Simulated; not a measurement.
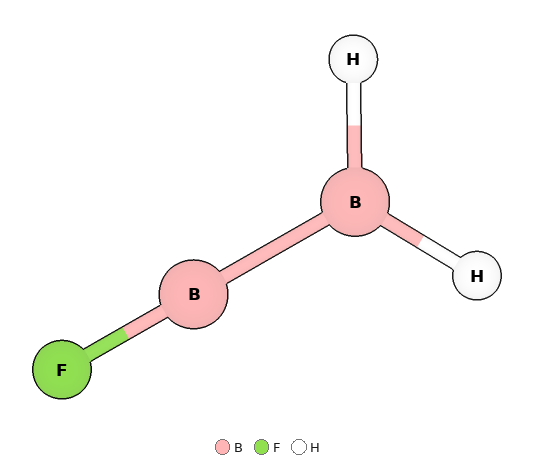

State: neutral, doublet. Computed geometry: PBE0-D4/def2-TZVP optimisation. No frequency run is at hand to confirm it as a minimum. Properties computed with UKS PBE0-D4/def2-TZVPP.

Estimate the ⟨S²⟩ of the determinant.

Answer. 0.753.

Give the HOMO energy (Kohn–Sham orbital) at this level.

Answer. −6.17 eV.

Run time: the PBE0-D4/def2-TZVPP run behind this (5 atoms in its input) needed 1.4 s of wall time on 2 threads of Arm Neoverse V1. The host was shared with other jobs. The program was a development build.
